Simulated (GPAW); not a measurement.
## graphene, current along armchair, 3 cells wide; one C replaced by O: current against bias, fitted and tested on a withheld row

System: graphene, current along armchair, 3 cells wide; one C replaced by O, 95 C and 1 O in the cell. Cell as run: a = 7.380, b = 12.000, c = 34.087 Å, angles 90.0, 90.0, 90.0°, 96 atoms. From the study “Graphene, current along armchair, 3 cells wide; one C replaced by O: transmission at several levels”.

Method: GPAW LCAO, PAW setups; Landauer transmission from Green's functions with principal layers (ASE), zero bias; GPAW LCAO, PAW setups; Landauer transmission from Green's functions with principal layers (ASE), zero bias (GPAW 26.7.0). Settings shared by all rows: szp(dzp) basis, PBE, grid spacing 0.18 Å, smearing width 0.1 eV, energies (-1.5, 1.5, 0.075) eV, broadening 0.001 eV, 6×1×2 SCF mesh, 8 k-points along the leads, period 8.52169 Å, temperature 500 K, repeats 2. The geometry was built from estimated bond lengths and not relaxed, so the numbers describe this model structure. The currents use the zero-bias T(E) throughout, which holds only while the bias is small against the distance to the nearest feature.

Current through one cell, from the zero-bias transmission. not self-consistent under bias; the bias window is split evenly.

The table, with one value held back:

```tsv
bias (V)	current (μA)
0.1	0.6115
0.2	1.242
0.5	3.641
1	9.867
1.5	?
2	33.74
```

Q: Choose a law, fit it, and give the withheld current (bias = 1.5 V).

**Law.** With a transmission fixed at zero bias and a window split evenly, the current is odd in the bias: the first term is the conductance and the next ones follow the change of the transmission across the window. In symbols, I = c1 V + c3 V³ + c5 V⁵, with current in μA.

**Fit.** Least squares on 5 rows gives c1 = 6.2645, c3 = 3.9248 and c5 = -0.31836.

```tsv
bias (V)	computed	fit	computed − fit
0.1	0.6115	0.6304	-0.019
0.2	1.242	1.284	-0.042
0.5	3.641	3.613	0.028
1	9.867	9.871	-0.0039
2	33.74	33.74	1.2e-4
```

In this fit the linear term is a conductance of 0.0809 G₀ (G₀ = 77.48 μS).

**Prediction.** At bias = 1.5 V the law predicts 20.23 μA. The computed value is 19.86 μA, 0.37 below the prediction (1.8 % of it). The row lies between fitted rows, so this is an interpolation.

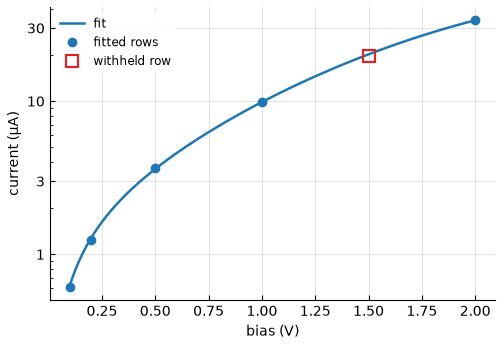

The rows, the fitted law and the withheld row.

Cost of the run (GPAW, transmission, PBE, LCAO, C95O, 96 atoms, k-mesh 6×1×2, basis szp(dzp), transverse mesh 15×1): 30 min of wall time on 1 thread of Intel Xeon Platinum 8259CL at 2.50GHz (Skylake/Cascade Lake), shared host.

[Logs are printed without paths, hosts, clocks, repeated set-up lines and the standing remarks that a program may print on its own settings, such as how far it seeks lower states.]

[Hosts, paths, dates, database ids (printed as entryN), source tags and the programs' standing remarks are cut or masked in the printed files.]
